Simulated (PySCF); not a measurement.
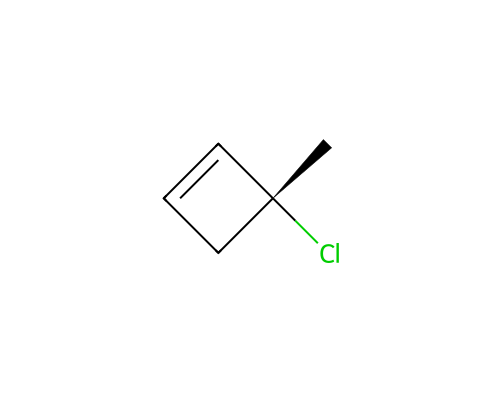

2D structure.

> Give its SMILES.

C[C@]1(Cl)C=CC1

> What is the molecular formula?

C5H7Cl.

> An optimisation with PBE0-D3(BJ)/def2-SVP gave a structure of which point group?

C1.

More results for the same structure follow; atom numbers are the same in all pictures, views and colours differ. Computed geometry: PBE0-D3(BJ)/def2-SVP optimisation. No frequency run is at hand to confirm it as a minimum.

**Electronic properties**

No frequency run is at hand to confirm it as a minimum. Level of theory: B3LYP/def2-SVPD, gas phase (PySCF 2.14.0). Excitations: vertical, linear response.

> What is the dipole moment?

2.32 D.

> Estimate the mean static polarisability.

72.5 bohr³.

> Estimate the lowest vertical singlet excitation.

6.17 eV.

> Estimate the HOMO energy (Kohn–Sham orbital).

−7.39 eV.

**Charges**

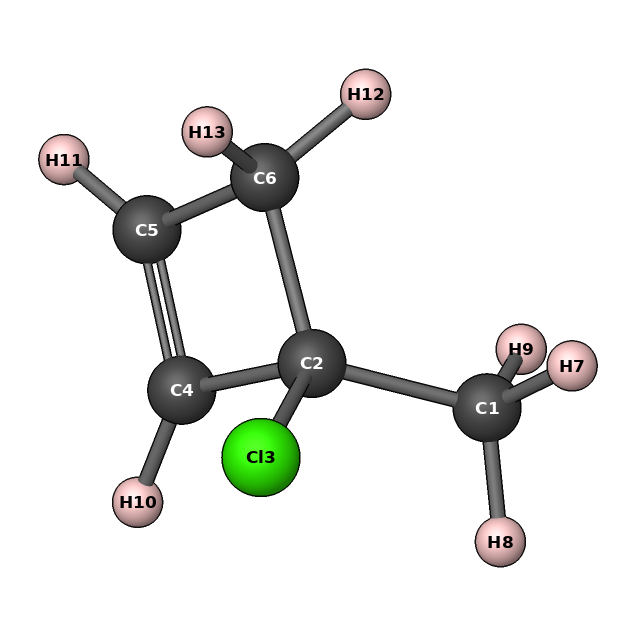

The questions are on Mulliken charges. No frequency run is at hand to confirm it as a minimum. Properties computed with PBE0/pcSseg-1, gas phase (PySCF 2.14.0).

> Which atom carries the highest charge (most positive or least negative)?

H13 (0.15 e).

> And the lowest?

C2 (−0.50 e).

List the Mulliken charges.

```
atom  value (e)
  C1      −0.12
  C2      −0.50
 Cl3      −0.10
  C4       0.05
  C5      −0.15
  C6      −0.02
  H7       0.13
  H8       0.13
  H9       0.12
 H10       0.09
 H11       0.10
 H12       0.13
 H13       0.15
```

**NMR shielding**

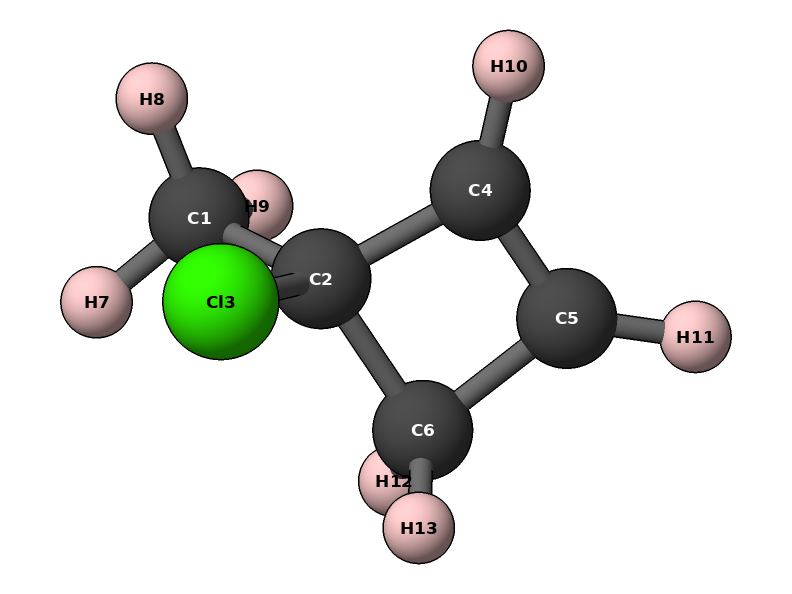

No frequency run is at hand to confirm it as a minimum. Properties computed with GIAO PBE0/pcSseg-1 NMR shielding, non-relativistic, gas phase (PySCF 2.14.0). Principal shieldings σ11 ≤ σ22 ≤ σ33, span Ω = σ33 − σ11, skew κ = 3(σiso − σ22)/Ω.

> Which C atom has the most anisotropic shielding?

C5, with a span of 235 ppm.

Give the shielding tensors of the C atoms.

| atom | σ11 | σ22 | σ33 | σiso | Ω | κ |
| --- | --- | --- | --- | --- | --- | --- |
| C1 | 129.3 | 149.6 | 181.3 | 153.4 | 52.0 | 0.22 |
| C2 | 92.1 | 100.1 | 142.2 | 111.5 | 50.1 | 0.68 |
| C4 | −76.1 | 34.1 | 133.1 | 30.4 | 209.2 | −0.05 |
| C5 | −79.0 | 43.2 | 155.6 | 39.9 | 234.6 | −0.04 |
| C6 | 106.3 | 135.1 | 155.7 | 132.4 | 49.4 | −0.17 |

Shieldings and span in ppm.

Mulliken values depend strongly on the basis set and can even reverse the polarity of a bond.

Wall time of the runs with 13 atoms in the input: PBE0/pcSseg-1 NMR shielding, 13 s; PBE0-D3(BJ)/def2-SVP geometry optimisation, 48 s; TDDFT B3LYP/def2-SVPD, 2.4 min. They ran on one thread (processor not recorded). The times give a sense of scale, and aren't a controlled comparison.
